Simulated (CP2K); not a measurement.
Consider 2-carboxythiophene at its PBE geometry (Å).

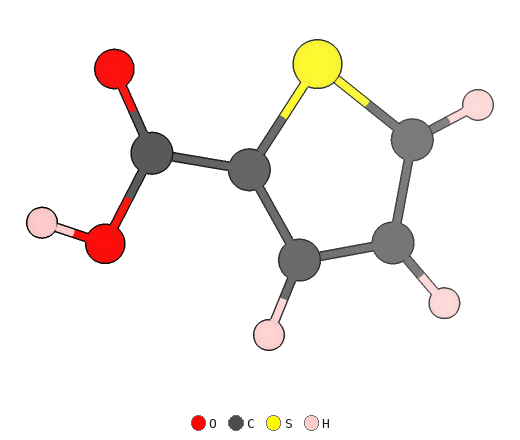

The molecule (oxygen red, carbon dark grey, sulfur yellow, hydrogen pink).

```xyz
12

O     2.2675   -1.2468    1.1708
C     1.7688   -0.4838    0.3488
O     2.5229    0.2280   -0.5631
C     0.3356   -0.2221    0.2158
C    -0.3429    0.6131   -0.6585
C    -1.7433    0.5803   -0.4607
C    -2.1053   -0.2800    0.5597
S    -0.7547   -1.0445    1.2766
H     3.4488   -0.0255   -0.3704
H     0.1675    1.2181   -1.4038
H    -2.4591    1.1611   -1.0381
H    -3.1057   -0.4977    0.9229
```

Method: CP2K XAS_TDP, all-electron GAPW, PBEh(45%), aug-cc-pVDZ, TDA, GW2X-corrected core level, ZORA, spin–orbit coupling.

Question: Where do the S L₂,₃-edge lines lie, and how strong are they?

Leading lines: S8 168.98 eV. The leading line of an atom is its first one with 35 % of the strongest within 2.5 eV of its lowest line over the strength cut. Core ionisation energies at this level: S8 171.54/171.63/172.67 eV; the 2p½ level lies 1.09 eV above the 2p3/2 pair.

The first six lines of each atom computed with a strength over 0.0003:

| atom | energy (eV) | states | strength, one atom | above the computed threshold |
| --- | --- | --- | --- | --- |
| S8 (bonded to 2 C) | 167.59 | 2 | 0.0021 |  |
|  | 167.77 | 3 | 0.0008 |  |
|  | 167.99 | 1 | 0.0014 |  |
|  | 168.66 | 2 | 0.0018 |  |
|  | 168.98 | 1 | 0.0036 |  |
|  | 169.62 | 1 | 0.0004 |  |

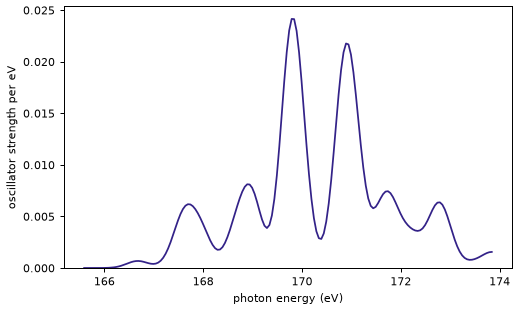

All atoms added, broadened by 0.5 eV.

Lines are vertical, at one geometry, with no vibrational structure. GW2X ionisation energies and lines can be off by 1 to 2 eV either way, and a good line position may hide errors that cancel. Rydberg lines, and the discretised continuum above threshold, depend on the basis and the box.

Run time: 38 s on 2 threads of Arm Neoverse V2, shared host (CP2K, core-level spectrum, PBEh(45%), all-electron, C5H4O2S, 12 atoms, basis aug-cc-pVDZ).

[Banner, clock and machine lines of the logs are left out without a mark of their own.]

[Logs are printed without paths, hosts, clocks, repeated set-up lines and the standing remarks that a program may print on its own settings, such as how far it seeks lower states.]

[Hosts, paths, dates, database ids (printed as entryN), source tags and the programs' standing remarks are cut or masked in the printed files.]
